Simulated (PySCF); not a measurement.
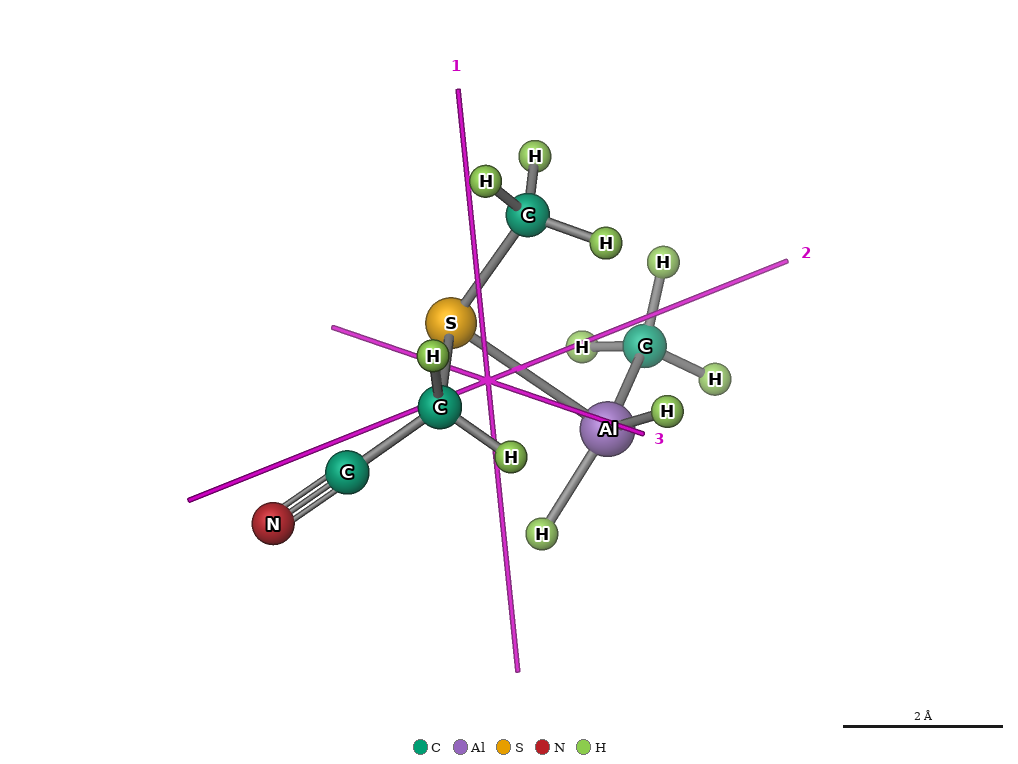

The three principal axes of inertia are drawn and numbered. Depth is shown by fading: the farther an atom, the more it takes the colour of the background. Computed geometry: GFN2-xTB optimisation. No frequency run is at hand to confirm it as a minimum. Masses are those of the most abundant isotopes; constants are for the rigid equilibrium geometry.

### Which line is the a axis (least moment of inertia), which b and which c?

a is line 2, b is line 1, c is line 3; the moments are 188, 509, 611 u Å².

### Classify the rotor and give the rotational constants (cm⁻¹).

An asymmetric top (C1): A = 0.0895, B = 0.0331, C = 0.0276 cm⁻¹. Ray's parameter κ is −0.82, nearer the prolate limit.

Timing: the PBE0/pcSseg-1 NMR shielding run behind this (17 atoms in its input) needed 58 s on one thread of Arm Neoverse N1, with a peak memory of 0.83 GiB. The host was shared with other jobs.
